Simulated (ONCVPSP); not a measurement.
Run report: Yb, pseudopotential generation

- system: ytterbium (Yb, Z = 70), core [Kr] 4d10 5s2, reference valence 4f13 5p6 5d1 6s2, valence charge 22.
- method: ONCV potential, LDA (Perdew-Zunger), fully relativistic, made with ONCVPSP 4.0.1

## What the run reported

| quantity | value |
| --- | --- |
| outcome | ended with an error |
| hardware | 1 CPU thread, shared host |

## Diagnosis

The generator stopped with the message “optimize: ERROR ps0norm > uunorm, code will stop”. In words: the continuity conditions at rc already need more norm inside rc than the all-electron wave has, so norm conservation cannot be met. It was at work on the s channel when it stopped.

## Input file
```
# ATOM AND REFERENCE CONFIGURATION
# atsym  z   nc   nv     iexc    psfile
  Yb 70.00   10    4        3      upf
#
#   n    l    f
    1    0    2.00
    2    0    2.00
    2    1    6.00
    3    0    2.00
    3    1    6.00
    3    2   10.00
    4    0    2.00
    4    1    6.00
    4    2   10.00
    5    0    2.00
    4    3   13.00
    5    1    6.00
    5    2    1.00
    6    0    2.00
#
# PSEUDOPOTENTIAL AND OPTIMIZATION
# lmax
    3
#
#   l,   rc,      ep,       ncon, nbas, qcut
    0    2.45    0.00    4    8    2.50
    1    1.45    0.00    3    6    6.50
    2    2.15    0.00    3    6    4.20
    3    1.25    0.00    3    8   16.50
#
# LOCAL POTENTIAL
# lloc, lpopt,  rc(5),   dvloc0
    4    2    1.05    2.00
#
# VANDERBILT-KLEINMAN-BYLANDER PROJECTORs
# l, nproj, debl
    0    2    0.40
    1    1    3.50
    2    2    3.20
    3    2    1.90
#
# MODEL CORE CHARGE
# icmod, fcfact, rcfact
    2    0.50    0.95
#
# LOG DERIVATIVE ANALYSIS
# epsh1, epsh2, depsh
   -3.00    5.00    0.02
#
# OUTPUT GRID
# rlmax, drl
    6.00    0.01
#
# TEST CONFIGURATIONS
# ncnf
    4
# nvcnf
#   n    l    f
    4
    4    3   14.00
    5    1    6.00
    5    2    0.00
    6    0    2.00
#
    4
    4    3   14.00
    5    1    6.00
    5    2    0.00
    6    0    1.00
#
    4
    4    3   14.00
    5    1    6.00
    5    2    0.00
    6    0    0.00
#
    4
    4    3   13.00
    5    1    6.00
    5    2    0.00
    6    0    0.00
#
```

Command:
```bash
oncvpspr.x < Yb.dat > Yb.out
```

## Log (extracts)
```
ONCVPSP  (Optimized Norm-Conservinng Vanderbilt PSeudopotential)
relativistic version 4.0.1

#   n    l    f        energy (Ha)
    1    0    2.00    -2.2461829D+03
    2    0    2.00    -3.8059758D+02
    2    1    6.00    -3.2469372D+02    -3.6312912D+02
    3    0    2.00    -8.5995982D+01
    3    1    6.00    -7.0122135D+01    -7.8276592D+01
    3    2   10.00    -5.5163994D+01    -5.6946796D+01
    4    0    2.00    -1.7122175D+01
    4    1    6.00    -1.2140623D+01    -1.3999371D+01
    4    2   10.00    -6.6565123D+00    -6.9958037D+00
    5    0    2.00    -2.1807634D+00
    4    3   13.00    -3.3637875D-01    -3.8762654D-01
    5    1    6.00    -1.0759108D+00    -1.3156635D+00
    5    2    1.00    -7.0227036D-02    -8.1954751D-02
    6    0    2.00    -1.7356291D-01

Reference configufation results
  iterations    34
  all-electron total energy (Ha)   -1.40671255D+04

Begin loop to  construct optimized pseudo wave functions
and semi-local pseudopoentials for all angular momenta

   Wellstate for l =  0  n =  7 kap= -1
     eigenvalue =   0.2264
     asymptotic potential =   0.7264
     half-point radius =  7.9831

Calculating optimized projector #   1

 for l=   0

    Fraction of norm inside rc  0.161719
    Optimizing pswf for qcut=   2.51 a_B^-1,  ecut=   3.14 Ha

optimize: ERROR ps0norm > uunorm, code will stop
```

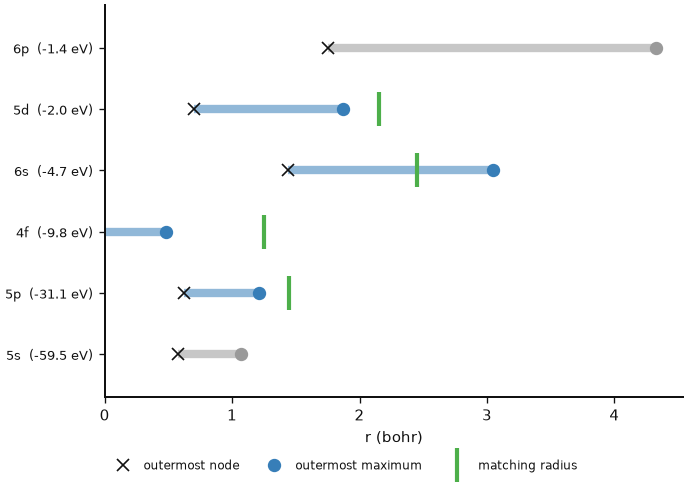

Outer shells of the all-electron reference atom: each bar runs from the outermost node (or the nucleus) to the outermost maximum of u(r); the tick is the radius chosen for the pseudo-wave. Shells without a tick have no pseudo-wave of their own. Levels, nodes and maxima are from ld1.x, scalar-relativistic.

- Radii against the shells: 5p: 1.45 bohr, outside the maximum; 4f: 1.25 bohr, outside the maximum; 6s: 2.45 bohr, between node and maximum; 5d: 2.15 bohr, outside the maximum.

Timing: the ONCVPSP run behind this lasted 0.43 s of wall time on one thread (processor not recorded).
